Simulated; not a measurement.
Single-point calculation, with input and output: MgSc₂C₂

- system: MgSc₂C₂ (5 atoms in the cell)
- method: DFT PBE, scalar-relativistic, plane waves, PAW, spin-polarised

The structure was made by a generator, so it may or may not be a known phase. Figures and captions count atoms from 1; the log counts them from 0 in places.

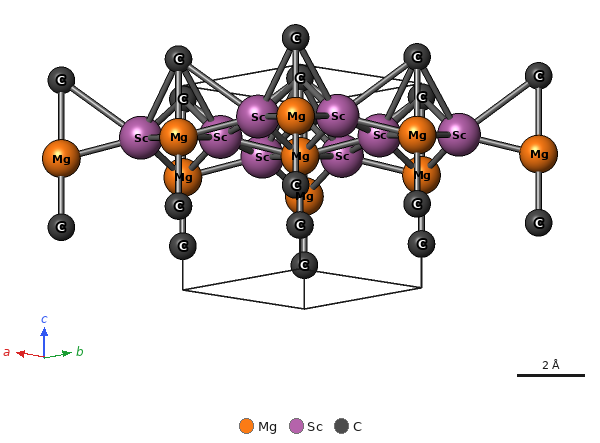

**Figure 1.** The structure (ball-and-stick view of the cell of the calculation, repeated 2 × 2 × 1, seen at an oblique angle). An atom can appear more than once, as a periodic image.

Input file
```yaml
crystal:
  lattice:
    - [4.17035905, 0.0, 0.0]
    - [-2.08517952, 3.61163688, 0.0]
    - [0.0, 0.0, 6.46394824]
  atoms:
    - { symbol: Mg, position: [0.0, 0.0, 0.55062407] }
    - { symbol: Sc, position: [0.33333333, 0.66666667, 0.64889769] }
    - { symbol: Sc, position: [0.66666667, 0.33333333, 0.64889769] }
    - { symbol: C, position: [0.0, 0.0, 0.93346432], spin: 1.0 }
    - { symbol: C, position: [0.0, 0.0, 0.21445243], spin: 1.0 }
basis:
  ecutwfc: 420
kpoints:
  mp_grid: { grid: [6, 6, 4] }
hamiltonian:
  xc: pbe
scf:
  occupations: { method: gaussian, width: 0.1 }
  lower_state_search: "off"
output:
  forces: true
  stress: true
  eigenvalues: true
  populations: true
magnetization:
  spin_polarized: true
```

Launch command:
```bash
dft run input.yaml --threads 1 --pin off --max-ram 2560MiB --backend cpu --events-out ev --progress --plain --runs-dir out
```

The program's output
```
Engine: dft, aarch64-unknown-linux-gnu
Pseudopotentials: kind: paw
Pseudopotential: Mg, paw, valence charge 10, recommended cutoff 420 eV (normal), Mg.paw
Pseudopotential: Sc, paw, valence charge 11, recommended cutoff 420 eV (normal), Sc.paw
Pseudopotential: C, paw, valence charge 4, recommended cutoff 420 eV (normal), C.paw
Functional definition: PBE
  parameter kappa = 0.804
  parameter beta = 0.06672455060314922
  exchange = pbe_x(kappa = kappa, mu = beta*pi^2/3)
  correlation = pbe_c(beta = beta)
Crystal: 5 atoms, lattice volume = 97.359 Å³
Basis set: ecut = 420 eV, 1911 PW (Γ), exchange–correlation on 60×60×90 points (8 copies of the dense FFT grid, shifted against one another)
Bands: 26, of which v1, the nominal top of the filled ones, is band 20 counted from 1 (19 counted from 0)
Symmetry: 12 space group operations
Space group: P6mm (ITA 183), of the structure as read, at distance tolerance 4.6e-5 Å
Magnetic group: BNS 183.185 (UNI 1415), of the structure as read, at distance tolerance 4.6e-5 Å
k-points: 21 of 144 (time reversal used)
Non-local potential: Mg, projectors of the file, l = 0: 3, l = 1: 2, l = 2: 1
Non-local potential: Sc, projectors of the file, l = 0: 3, l = 1: 2, l = 2: 3, l = 3: 1
Non-local potential: C, projectors of the file, l = 0: 2, l = 1: 2, l = 2: 1
PAW form: soft (Blöchl's): semilocal exchange-correlation on the pseudo side does not see the compensation charge
PAW one-centre angular grid: Mg, 110 points (default); XC on 64 Gauss nodes
PAW one-centre angular grid: Sc, 590 points (default); XC on 64 Gauss nodes
PAW one-centre angular grid: C, 110 points (default); XC on 64 Gauss nodes
Initial density: superposition of atomic densities (chi_scale 0.1, normalization cell, long waves kept (reshape's long-wave potential 0.36 eV rms))
Starting moments: Σ|m| = 2 μB on 2 of 5 sites
Initial wavefunctions: pseudopotential atomic-orbital guess
Functional: x = pbe(κ = 0.804, μ = 0.2195149727645171), c = pbe(β = 0.06672455060314922)
SCF iter   1: F=—  HF=-6700.974681 eV  |F-HF|=—  |Δ(HF+E_count)|=         —  Δρ=1.19e-1 (↑1.19e-1 ↓9.19e-2)  dr2=1.72e2  dr2_m=4.75e-1  M=0.327 μB ∫|m|=0.490 μB  β_m=0.30  ethr=3.10e-3  ⟨swp⟩=6.5  Hψ=5027  notcnv=0
preconditioner: auto → Kerker (q_TF=auto, 2.352 Å⁻¹)  [metal: Δε(μ)=0.027 eV  Ē_g=4.296 eV  σ=0.100 eV  W_gap=0.15  n_scr=22 (ndim 8)  ℏωp=15.1 eV  f_vac=0.057  D(μ)=4.38/eV (n_scr^D=34)]
spin=Collinear: Kerker preconditioning applied to the charge; magnetization (m = ρ↑ − ρ↓) channel mixes plain (no charge-response kernel on spin).
SCF iter   2: F=—  HF=-6686.119174 eV  |F-HF|=—  |Δ(HF+E_count)|=    1.49e1  Δρ=4.54e-2 (↑4.54e-2 ↓3.22e-2)  dr2=2.95e1  dr2_m=1.50e-1  M=0.616 μB ∫|m|=0.713 μB  β_m=0.30  ethr=3.10e-3  ⟨swp⟩=3.9  Hψ=2746  notcnv=0  defer=21
SCF iter   3: F=—  HF=-6683.747264 eV  |F-HF|=—  |Δ(HF+E_count)|=    2.37e0  Δρ=2.82e-2 (↑2.16e-2 ↓2.82e-2)  dr2=3.55e0  dr2_m=8.29e-2  M=0.419 μB ∫|m|=0.728 μB  β_m=0.30  ethr=3.10e-3  ⟨swp⟩=3.3  Hψ=2196  notcnv=0  defer=31
SCF iter   4: F=—  HF=-6683.314644 eV  |F-HF|=—  |Δ(HF+E_count)|=   4.33e-1  Δρ=1.62e-2 (↑1.62e-2 ↓1.50e-2)  dr2=4.72e0  dr2_m=5.53e-2  M=0.349 μB ∫|m|=0.637 μB  β_m=0.30  ethr=3.10e-3  ⟨swp⟩=2.6  Hψ=2030  notcnv=0  defer=30
SCF iter   5: F=—  HF=-6682.768432 eV  |F-HF|=—  |Δ(HF+E_count)|=   5.46e-1  Δρ=1.77e-2 (↑1.46e-2 ↓1.77e-2)  dr2=1.78e0  dr2_m=3.60e-2  M=0.284 μB ∫|m|=0.568 μB  β_m=0.30  ethr=3.10e-3  ⟨swp⟩=4.1  Hψ=2299  notcnv=0  defer=30
SCF iter   6: F=—  HF=-6682.712546 eV  |F-HF|=—  |Δ(HF+E_count)|=   5.59e-2  Δρ=1.24e-2 (↑1.24e-2 ↓9.55e-3)  dr2=1.21e0  dr2_m=2.79e-2  M=0.180 μB ∫|m|=0.521 μB  β_m=0.30  ethr=3.10e-3  ⟨swp⟩=2.4  Hψ=1898  notcnv=0  defer=25
SCF iter   7: F=—  HF=-6682.805192 eV  |F-HF|=—  |Δ(HF+E_count)|=   9.26e-2  Δρ=1.51e-2 (↑1.51e-2 ↓1.04e-2)  dr2=2.22e0  dr2_m=2.00e-2  M=0.120 μB ∫|m|=0.480 μB  β_m=0.30  ethr=3.03e-3  ⟨swp⟩=2.1  Hψ=1311  notcnv=0  defer=25
SCF iter   8: F=—  HF=-6682.652659 eV  |F-HF|=—  |Δ(HF+E_count)|=   1.53e-1  Δρ=4.82e-3 (↑4.82e-3 ↓4.18e-3)  dr2=3.54e-2  dr2_m=1.26e-2  M=0.107 μB ∫|m|=0.423 μB  β_m=0.30  ethr=3.03e-3  ⟨swp⟩=2.7  Hψ=1400  notcnv=0  defer=25
SCF iter   9: F=—  HF=-6682.664404 eV  |F-HF|=—  |Δ(HF+E_count)|=   1.17e-2  Δρ=3.88e-3 (↑3.64e-3 ↓3.88e-3)  dr2=3.58e-2  dr2_m=8.77e-3  M=0.077 μB ∫|m|=0.390 μB  β_m=0.30  ethr=8.84e-5  ⟨swp⟩=2.1  Hψ=1800  notcnv=0  defer=25
Mixer restart at iter 9: flushing history
spin-set hold released at iteration 9 (site moments contracting): the magnetisation degrees of freedom join the quasi-Newton model from the next iteration; the mixer history was flushed
SCF iter  10: F=—  HF=-6682.668210 eV  |F-HF|=—  |Δ(HF+E_count)|=   3.81e-3  Δρ=2.99e-3 (↑2.99e-3 ↓2.64e-3)  dr2=5.39e-3  dr2_m=6.27e-3  M=0.048 μB ∫|m|=0.364 μB  β_m=0.44  ethr=8.84e-5  ⟨swp⟩=1.3  Hψ=1087  notcnv=0  defer=25
SCF iter  11: F=—  HF=-6682.675078 eV  |F-HF|=—  |Δ(HF+E_count)|=   6.87e-3  Δρ=2.25e-3 (↑2.02e-3 ↓2.25e-3)  dr2=2.88e-3  dr2_m=3.69e-3  M=0.013 μB ∫|m|=0.322 μB  β_m=0.48  ethr=1.35e-5  ⟨swp⟩=2.1  Hψ=1347  notcnv=0  defer=24
SCF iter  12: F=—  HF=-6682.682607 eV  |F-HF|=—  |Δ(HF+E_count)|=   7.53e-3  Δρ=1.52e-3 (↑1.52e-3 ↓9.89e-4)  dr2=3.67e-3  dr2_m=1.16e-3  M=-0.037 μB ∫|m|=0.260 μB  β_m=0.63  ethr=7.21e-6  ⟨swp⟩=2.0  Hψ=1447  notcnv=0  defer=24
SCF iter  13: F=—  HF=-6682.686293 eV  |F-HF|=—  |Δ(HF+E_count)|=   3.69e-3  Δρ=3.63e-4 (↑3.63e-4 ↓3.10e-4)  dr2=3.97e-4  dr2_m=7.63e-5  M=-0.092 μB ∫|m|=0.205 μB  β_m=0.82  ethr=7.21e-6  ⟨swp⟩=2.5  Hψ=1446  notcnv=0  defer=24
SCF iter  14: F=—  HF=-6682.686553 eV  |F-HF|=—  |Δ(HF+E_count)|=   2.60e-4  Δρ=2.74e-4 (↑2.74e-4 ↓1.37e-4)  dr2=2.16e-4  dr2_m=3.26e-5  M=-0.089 μB ∫|m|=0.180 μB  β_m=0.91  ethr=9.93e-7  ⟨swp⟩=2.0  Hψ=1466  notcnv=0  defer=24
SCF iter  15: F=—  HF=-6682.686669 eV  |F-HF|=—  |Δ(HF+E_count)|=   1.16e-4  Δρ=1.53e-4 (↑1.29e-4 ↓1.53e-4)  dr2=4.34e-6  dr2_m=1.74e-5  M=-0.075 μB ∫|m|=0.144 μB  β_m=0.95  ethr=5.39e-7  ⟨swp⟩=2.1  Hψ=1457  notcnv=0  defer=23
SCF iter  16: F=—  HF=-6682.686716 eV  |F-HF|=—  |Δ(HF+E_count)|=   4.74e-5  Δρ=1.24e-4 (↑9.30e-5 ↓1.24e-4)  dr2=7.62e-6  dr2_m=1.03e-5  M=-0.062 μB ∫|m|=0.118 μB  β_m=0.98  ethr=1.08e-8  ⟨swp⟩=3.0  Hψ=2289  notcnv=0  defer=25
SCF iter  17: F=—  HF=-6682.686780 eV  |F-HF|=—  |Δ(HF+E_count)|=   6.41e-5  Δρ=8.85e-5 (↑6.79e-5 ↓8.85e-5)  dr2=8.74e-6  dr2_m=5.08e-6  M=-0.043 μB ∫|m|=0.082 μB  β_m=0.99  ethr=1.08e-8  ⟨swp⟩=3.0  Hψ=2223  notcnv=0  defer=25
SCF iter  18: F=—  HF=-6682.686826 eV  |F-HF|=—  |Δ(HF+E_count)|=   4.60e-5  Δρ=7.01e-5 (↑2.99e-5 ↓7.01e-5)  dr2=1.77e-5  dr2_m=1.54e-6  M=-0.020 μB ∫|m|=0.036 μB  β_m=0.99  ethr=1.08e-8  ⟨swp⟩=3.0  Hψ=2234  notcnv=0  defer=25
SCF iter  19: F=—  HF=-6682.686839 eV  |F-HF|=—  |Δ(HF+E_count)|=   1.29e-5  Δρ=2.07e-5 (↑1.93e-5 ↓2.07e-5)  dr2=1.84e-6  dr2_m=2.15e-7  M=-0.001 μB ∫|m|=0.003 μB  β_m=0.99  ethr=1.08e-8  ⟨swp⟩=3.0  Hψ=2165  notcnv=0  defer=25
SCF iter  20: F=—  HF=-6682.686840 eV  |F-HF|=—  |Δ(HF+E_count)|=   9.40e-7  Δρ=1.11e-5 (↑3.44e-6 ↓1.11e-5)  dr2=2.24e-7  dr2_m=3.60e-8  M=-0.001 μB ∫|m|=0.002 μB  β_m=1.00  ethr=4.60e-9  ⟨swp⟩=2.0  Hψ=1406  notcnv=0  defer=25
SCF iter  21: F=—  HF=-6682.686840 eV  |F-HF|=—  |Δ(HF+E_count)|=   1.03e-7  Δρ=5.87e-6 (↑5.87e-6 ↓4.32e-6)  dr2=1.04e-7  dr2_m=1.49e-8  M=-0.000 μB ∫|m|=0.001 μB  β_m=1.00  ethr=2.50e-10  ⟨swp⟩=9.1  Hψ=5146  notcnv=0
iter 22 did not close the SCF: its close was put off for a magnetic moment that had not settled (scf_convergence_deferred on its scf_iter line)
SCF iter  22: F=-6682.686840 eV  HF=-6682.686840 eV  |F-HF|=4.05e-10  |Δ(HF+E_count)|=   2.84e-8  Δρ=2.96e-6 (↑2.96e-6 ↓2.67e-6)  dr2=8.24e-9  dr2_m=6.41e-9  M=-0.000 μB ∫|m|=0.001 μB  β_m=1.00  ethr=2.50e-10  ⟨swp⟩=3.8  Hψ=2800  notcnv=0
iter 23 did not close the SCF: its close was put off for a magnetic moment that had not settled (scf_convergence_deferred on its scf_iter line)
SCF iter  23: F=-6682.686840 eV  HF=-6682.686840 eV  |F-HF|=5.64e-11  |Δ(HF+E_count)|=   2.19e-8  Δρ=1.27e-6 (↑1.27e-6 ↓1.26e-6)  dr2=1.65e-9  dr2_m=1.21e-9  M=-0.000 μB ∫|m|=0.000 μB  β_m=1.00  ethr=2.06e-11  ⟨swp⟩=2.0  Hψ=3548  notcnv=0
iter 24 did not close the SCF: its close was put off for a magnetic moment that had not settled (scf_convergence_deferred on its scf_iter line)
SCF iter  24: F=-6682.686840 eV  HF=-6682.686840 eV  |F-HF|=6.40e-10  |Δ(HF+E_count)|=   4.90e-9  Δρ=5.81e-7 (↑5.81e-7 ↓5.25e-7)  dr2=1.37e-9  dr2_m=1.59e-10  M=-0.000 μB ∫|m|=0.000 μB  β_m=1.00  ethr=4.13e-12  ⟨swp⟩=1.8  Hψ=3260  notcnv=0
SCF iter  25: F=-6682.686840 eV  HF=-6682.686840 eV  |F-HF|=9.55e-11  |Δ(HF+E_count)|=  9.07e-10  Δρ=2.55e-7 (↑2.55e-7 ↓2.05e-7)  dr2=7.91e-11  dr2_m=3.74e-11  M=-0.000 μB ∫|m|=0.000 μB  ethr=3.43e-12  ⟨swp⟩=1.0  Hψ=2673  notcnv=0
WARN: the starting moments were not kept: the SCF closed with an absolute magnetisation of 6.6e-5 μB, where they sum to 2 μB in size (2 sites). That is at most 0.1 of that sum. Measured as dr2_m measures the in/out step, that magnetisation stands 4.1e-10 eV from none, at or under the dr2_threshold of 1.0e-7 eV: it is no larger than a step whose dr2_m would equal this threshold. The system may hold no moment; this SCF shows only that its start led to no more than that. To try another start: raise the starting moments (crystal.atoms[].spin, magnetization.per_species, magnetization.initial_magnetization, or on a non-collinear deck that types none of these the spinor_matrix: blocks that start its atoms; where the total moment is fixed, keep their sum and leave initial_magnetization as it is; typed ones take the place of any that the run laid by itself, positive ones on a crystal's lanthanoids without a Hubbard term where scf.initial_density.shell_occupations: [] is typed) or, if the notice of its spin-set hold's release reads "site moments contracting" or "site moments show no strong build", lengthen the hold (scf.mixing.spin_hold: { on: { confirm: 4 } }). Each may lead to a state that holds a moment. A second SCF, from the converged charge density, with the starting moments and any scf.initial_density.shell_occupations laid on it anew, would have followed, and was not run: the deck does not ask for one (magnetization.retry_lost_moments is false, the default). To let it run, set magnetization.retry_lost_moments: true and run the deck again, where that key's refused combinations let it; where memory then withholds it, that run's warning says so.
SCF 1 converged in 25 iterations: F = -6682.686840 eV  dr2 = 7.91e-11
  greatest PAW one-centre occupation: 1.000 electrons in one spin orbital (limit 2), on the Mg atom at site 0 (counted from 0), in its partial waves of l = 1
```

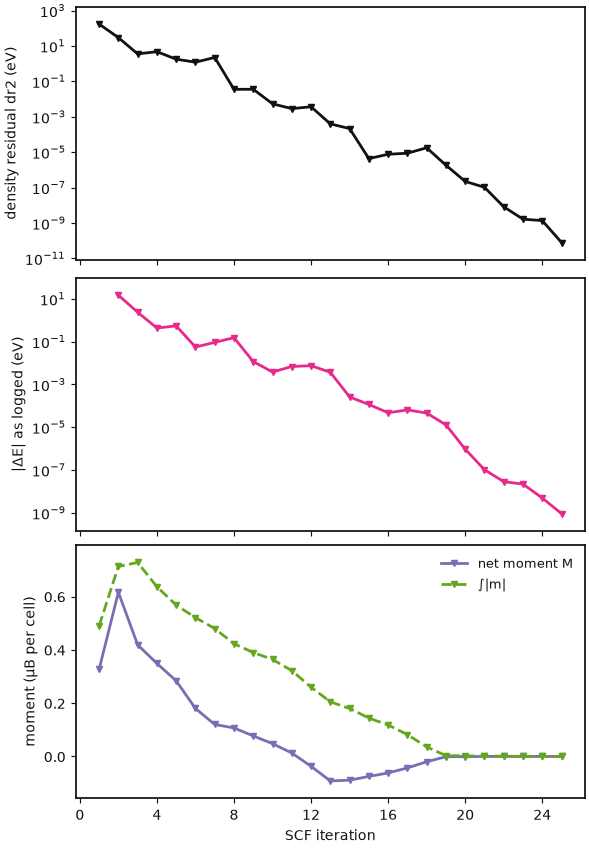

**Figure 2.** Convergence of the self-consistent field: density residual dr2, size of the energy change and magnetic moment against the SCF iteration. The residual comes down, with one marked jump up, by a factor of about 2, at step 18. The net moment goes from 0.3 to 0.0 μB per cell, and ∫|m| falls to zero.

```
SCF converged after 25 iterations
Magnetization: -0.0000 μB (20.0000 up, 20.0000 down)
Absolute magnetization: 0.0001 μB (∫|ρ↑−ρ↓|, with the PAW one-centre terms)
Spin contamination: 0.0000 ħ² per cell (⟨S²⟩ above its minimum at these occupations)
Per-site moments (μB) at R_I (Å): [(3.476622263498867e-7, 0.8963608832953145), (-3.494818381861998e-6, 0.9932001420278213), (-3.4948183818620005e-6, 0.9932001420278213), (7.415474979106566e-6, 0.7492206971268633), (-1.2410304338679034e-5, 0.7492206971268633)]
Free energy (F): -6682.686840 eV
Harris-Foulkes:  -6682.686840 eV  (|F-HF|=9.55e-11)
Internal energy: -6682.661151 eV  (E = F + TS)
E sigma→0 (E₀):  -6682.673996 eV
Entropy (-TS):   -0.025689 eV (-5.138 meV/atom)
Fermi energy:    5.871055 eV
--- Per-component energies (eV) ---
  E_band       = -744.450328
  E_kinetic    = 768.459305
  E_local      = -5254.030098  (includes V_loc(G=0)·N_el)
  E_nonlocal   = 330.404634
  E_hartree    = 2047.409743
  E_xc         = -330.165271
  E_vxc        = -410.135253  (∫ρ·V_xc dr)
  E_paw        = -2402.426924  (= ΣΔE_a)
  E_vpaw       = -273.968670  (= ΣTr[D̂ρ^β])
  E_aug_tail   = 0.000030  (compensation charges beyond the density's cutoff)
  E_ewald      = -1842.312570
  E_smearing   = -0.025689  (= −TS)
  E_closure    = 0.000000  (closes the sum)
  Σ components = -6682.686840   (vs F -6682.686840, Δ=0.00e0)
--- Forces (eV/Å), atoms counted from 1 ---
  atom   1  Mg    -0.00000000    -0.00000000    -2.85705055
  atom   2  Sc    -0.00000000     0.00000000     2.58881532
  atom   3  Sc     0.00000000    -0.00000000     2.58881532
  atom   4  C     -0.00000000     0.00000000     2.84343409
  atom   5  C      0.00000000     0.00000000    -5.16403291
  max |Σ_I F_I| component: 1.87e-5 eV/Å
--- Stress (GPa, compression-positive) ---
       31.771746       0.000000       0.000000
        0.000000      31.771746      -0.000000
        0.000000       0.000000     -34.906979
  P = ⅓ Tr σ = 9.5455 GPa (95.455 kbar)
--- Band table (eV; the first three rows and the last of 42) ---
  k-point 0 ↑: bands = ["-68.8235", "-43.3206", "-42.5362", "-35.6417", "-35.6417", "-35.4881", "-22.6635", "-22.6635", "-21.9181", "-21.3479", "-20.9913", "-20.9913", "-4.8335", "-1.3208", "0.8980", "4.7190", "4.7190", "5.2854", "6.4123", "6.4123", "6.5160", "6.5160", "6.6887", "7.3297", "7.3297", "7.9856"]
  k-point 1 ↑: bands = ["-68.8235", "-43.3206", "-42.5361", "-35.6417", "-35.6417", "-35.4881", "-22.6635", "-22.6635", "-21.9182", "-21.3479", "-20.9913", "-20.9913", "-4.7880", "-1.6512", "1.5865", "4.5474", "4.8113", "4.8113", "6.0654", "6.0654", "6.4071", "6.4071", "6.8259", "7.8672", "7.8672", "7.9869"]
  k-point 2 ↑: bands = ["-68.8235", "-43.3206", "-42.5362", "-35.6417", "-35.6417", "-35.4881", "-22.6635", "-22.6635", "-21.9182", "-21.3479", "-20.9913", "-20.9913", "-4.7391", "-1.9103", "2.6468", "3.4399", "4.9457", "4.9457", "5.7254", "5.7254", "6.4020", "6.4020", "6.9188", "7.9882", "7.9882", "8.3107"]
  k-point 20 ↓: bands = ["-68.8234", "-42.9426", "-42.9426", "-35.6371", "-35.6371", "-35.4901", "-22.9459", "-21.8196", "-21.8196", "-21.6339", "-21.6339", "-20.6681", "-4.5229", "-1.3334", "2.8026", "3.5991", "4.0643", "4.0643", "5.1908", "5.1908", "6.5635", "6.6271", "6.6271", "7.4341", "7.4341", "8.5642"]
--- Löwdin populations: 5 sites ---
  site symbol       q [e]    m [muB]
     0     Mg      8.6570     0.0000
     1     Sc     10.9912    -0.0000
     2     Sc     10.9912    -0.0000
     3      C      4.5599     0.0000
     4      C      4.4668    -0.0000
  spilling = 0.008348 (of n_electrons = 40.000000)
```

File populations.tsv
```
# site	symbol	l	j	q_up	q_dn
# orbitals = lowdin
# n_electrons = 40.000000
# spilling = 0.008348
0	Mg	0_2S	-	0.992066	0.992066
0	Mg	0_3S	-	0.337257	0.337257
0	Mg	1_2P	-	2.999162	2.999162
1	Sc	0_3S	-	0.958668	0.958668
1	Sc	0_4S	-	0.324721	0.324721
1	Sc	1_3P	-	2.968065	2.968065
1	Sc	2_3D	-	1.244141	1.244144
2	Sc	0_3S	-	0.958668	0.958668
2	Sc	0_4S	-	0.324721	0.324721
2	Sc	1_3P	-	2.968065	2.968065
2	Sc	2_3D	-	1.244141	1.244144
3	C	0_2S	-	0.784139	0.784139
3	C	1_2P	-	1.495842	1.495827
4	C	0_2S	-	0.852060	0.852061
4	C	1_2P	-	1.381309	1.381333
```

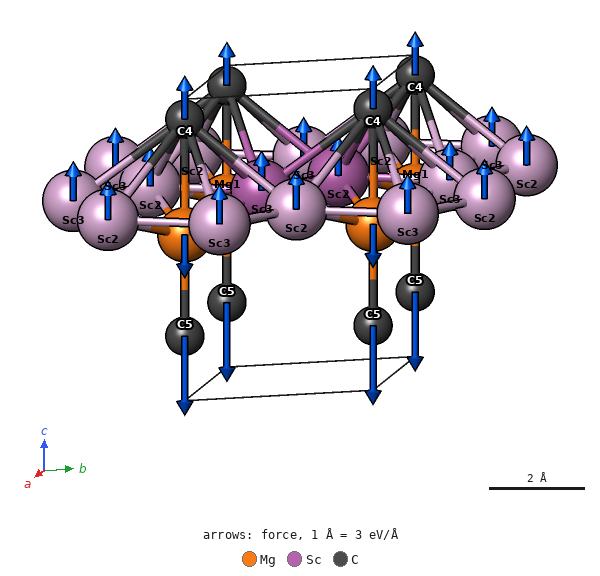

**Figure 3.** Forces on the atoms as blue arrows (ball-and-stick view of the cell of the calculation, seen slightly off an axis; neighbours outside the cell are drawn fainter; atoms are numbered from 1 in the order of the input). The largest act on C5 (5.16 eV/Å); Mg1 (2.86 eV/Å); C4 (2.84 eV/Å); Sc2, Sc3 (2.59 eV/Å). The geometry is not a stationary point of this energy.

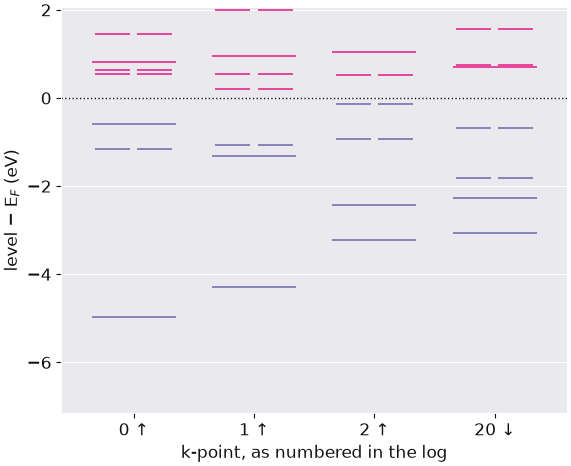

**Figure 4.** Kohn–Sham levels near the Fermi level (dotted) at the few k-points that the log prints; levels within 0.02 eV of each other stand side by side. The system is metallic on the full mesh.

Results in brief

```json
{"quantity": "outcome", "value": "converged"}
{"quantity": "space group (tolerance 0.01 Å)", "value": "P6mm (183)"}
{"quantity": "electrons treated", "value": "40"}
{"quantity": "free energy", "value": "−6682.6868 eV"}
{"quantity": "Fermi energy", "value": "5.871 eV"}
{"quantity": "gap on the k-point mesh", "value": "none (metallic)"}
{"quantity": "net moment of the cell", "value": "0.00 μB"}
{"quantity": "integrated absolute moment", "value": "0.00 μB"}
{"quantity": "pressure", "value": "9.55 GPa"}
{"quantity": "largest force (length of the vector)", "value": "5.164 eV/Å"}
{"quantity": "hardware", "value": "1 thread of Arm Neoverse N1, 16 GiB of memory available, shared host"}
{"quantity": "wall time", "value": "53 s"}
{"quantity": "peak memory", "value": "0.37 GiB"}
```

Remarks

Warnings of the run: some starting moments were not kept.
